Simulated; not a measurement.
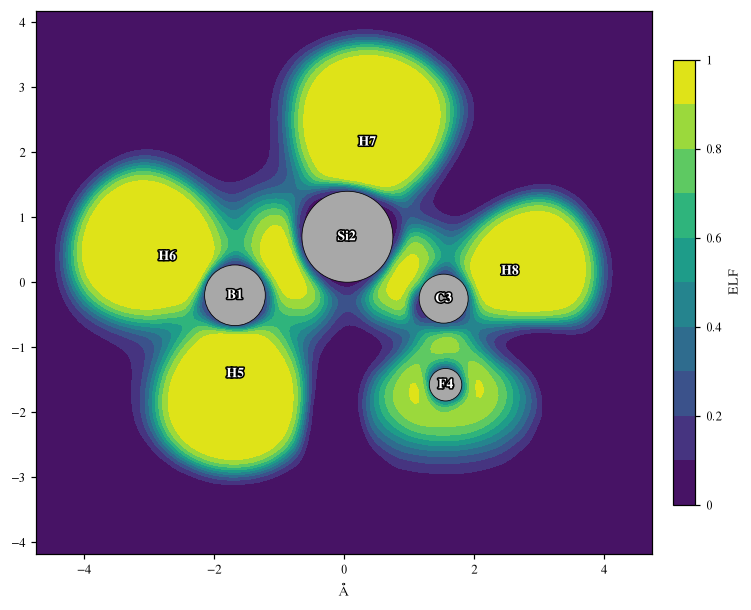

*CH4BFSi (SMILES B[SiH]=CF). ELF on the molecular plane. Grey discs cover the atomic cores.*

Method: RKS PBE0/def2-SVP.

The calculation's input:

```
crystal:
  periodic: [false, false, false]
  atoms:
    - { symbol: B, position_ang: [-0.06804, 1.67325, -0.31984] }
    - { symbol: Si, position_ang: [0.49472, -0.14837, -0.38509] }
    - { symbol: C, position_ang: [-0.23875, -1.48576, 0.53626] }
    - { symbol: F, position_ang: [-1.28973, -1.25766, 1.37616] }
    - { symbol: H, position_ang: [-0.96055, 1.99627, 0.36526] }
    - { symbol: H, position_ang: [0.45653, 2.50776, -0.95717] }
    - { symbol: H, position_ang: [1.58229, -0.75099, -1.16625] }
    - { symbol: H, position_ang: [0.02353, -2.5345, 0.55067] }
basis:
  gaussian: { orbitals: def2-SVP }
hamiltonian:
  xc: pbe0
relax:
  f_tol: 0.015
  max_steps: 40
output:
  orbitals: {}
```

Run with:

```sh
dft run input.yaml --threads 1 --pin off --max-ram 2048MiB --backend cpu --events-out ev --progress --plain --runs-dir out
```

The fields are those of the relaxed geometry.

Question: Read the bonding off the picture.

Answer: The plane passes through B, Si, C, F and H nuclei. C–F (1.32 Å): the ELF peaks at about 0.85 between the atoms (a shared but strongly polarised pair). C–Si (1.76 Å): the ELF peaks at about 0.95 between the atoms: localised, covalent bonding. Si–B (1.95 Å): the ELF peaks at about 1 between the atoms (a covalent bond). C–H (1.10 Å): the ELF climbs to about 1 towards the hydrogen, as it does in any bond to H: a covalent bond by its length. B–H (1.21 Å): the ELF climbs to about 1 towards the hydrogen; an ordinary covalent bond to hydrogen. The ELF also peaks beside F4, away from the bonds: lone-pair regions.

Run time: the PBE0/def2-SVP relaxation behind this (8 atoms in its input) took 24 s of wall time on one thread of Arm Neoverse V1. The host was shared, so the time is rough. The program was a development build.
